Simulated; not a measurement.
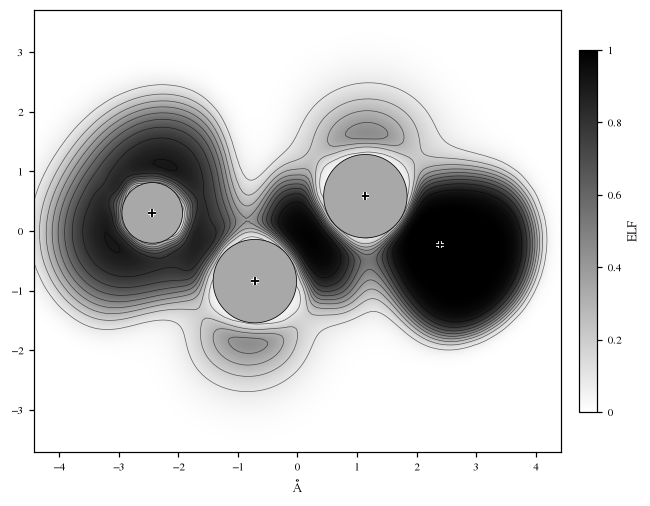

The electron localisation function on a plane through atoms (crosses mark nuclei in the plane; grey discs cover the cores).

Theory: RKS PBE0-D4/def2-TZVPP.

Candidates:
A. ClH$_{5}$Si$_{2}$···H$_{2}$
B. AlCl$_{2}$F···H$_{2}$···HF
C. H$_{4}$N$_{2}$Si···CH$_{4}$

**Which system is this?**

Candidate A: ClH$_{5}$Si$_{2}$···H$_{2}$ on the plane of atoms Si1, Si7 and H8, which holds Si, Cl and H. Si–Cl (2.07 Å): the ELF peaks at about 0.85 between the atoms: a polar covalent bond. Si–Si (2.34 Å): the ELF peaks at about 1 between the atoms: a covalent bond.

Timing: 3 timed runs behind this (PBE0-D4/def2-TZVPP; inputs of 8 to 12 atoms) took 1.8 to 3.1 s of wall time each, on 4 threads of Arm Neoverse V1 or Arm Neoverse V2. The hosts were shared, and the program was a development build.
